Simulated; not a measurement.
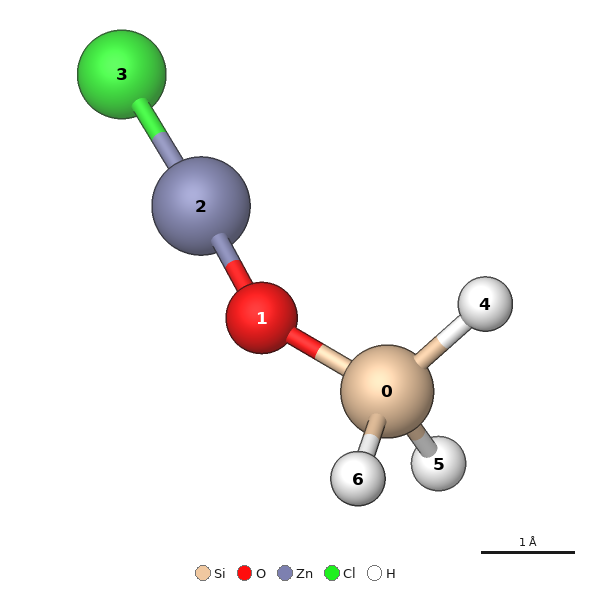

The picture shows the input geometry. Atoms are numbered from 0, in the order of the input.

Input:

```yaml
crystal:
  periodic: [false, false, false]
  atoms:
    - {symbol: Si, position_ang: [-0.558719, 1.023562, 0.338524]}
    - {symbol: O, position_ang: [-0.346416, -0.571740, 0.106146]}
    - {symbol: Zn, position_ang: [0.770339, -1.780793, -0.498529]}
    - {symbol: Cl, position_ang: [2.033482, -3.276727, -1.193349]}
    - {symbol: H, position_ang: [-0.495192, 1.771968, -0.949428]}
    - {symbol: H, position_ang: [0.487969, 1.583894, 1.240437]}
    - {symbol: H, position_ang: [-1.891463, 1.249836, 0.956209]}
basis:
  gaussian: {orbitals: def2-SVP}
magnetization: {spin_polarized: true, initial_magnetization: 0}
hamiltonian: {xc: {name: PBE}, dispersion: d3bjatm}
md: {timestep: 0.5 fs, n_steps: 50, ensemble: nvt_langevin, temperature: 1500, initial_velocities: maxwell_boltzmann, friction: 0.01, seed: 315}
```

It was started with:

```sh
dft run in.yaml --threads 4 --pin off --events-out ev --progress --plain --max-ram 10444MiB
```

Output (its end):

```
mean field -70884.18850013 eV, -2604.9458803512 hartree, gradient 1.3e-5 eV, S^2 0.000000; 1 other end points of the search recorded, 0 dependent functions left out
the calculation of the forces begins
reference -70884.18855068 eV, -2604.9458822087 hartree; 36, 36 occupied and 60, 60 virtual orbitals, 1066 factors
md step    50: t =    25.00 fs  T =   925.3 K  F+E_penalty+E_count = -70884.32726615 eV  E_kin = 0.837270 eV  (29 SCF iters)
Total energy: -70884.32731670 eV, -2604.9509817660 hartree
Atom 0 at    -0.515233     0.936528     0.234577 Å, force     0.600373     2.613943     1.149573 eV/Å
Atom 1 at    -0.501055    -0.656153     0.000118 Å, force     0.101572    -1.557894    -0.294068 eV/Å
Atom 2 at     0.716780    -1.809925    -0.530959 Å, force    -0.775914     0.776808     0.325691 eV/Å
Atom 3 at     2.062121    -3.199596    -1.086596 Å, force     1.063984    -1.114374    -0.454964 eV/Å
Atom 4 at    -1.008876     1.641927    -1.066928 Å, force     0.308741    -0.150012     0.783088 eV/Å
Atom 5 at     0.861489     1.616739     0.838912 Å, force    -1.046860    -0.721192    -1.034173 eV/Å
Atom 6 at    -1.362972     1.173343     1.477300 Å, force    -0.251896     0.152721    -0.475146 eV/Å
Dipole moment:     0.020401    -0.084950    -0.106955 e Å
```

The calculation finished and met its thresholds.

Run time: the run behind this (7 atoms in its input) took 80 s (wall time) on 4 threads of Arm Neoverse V1. The host was shared with other jobs. The program was a development build.
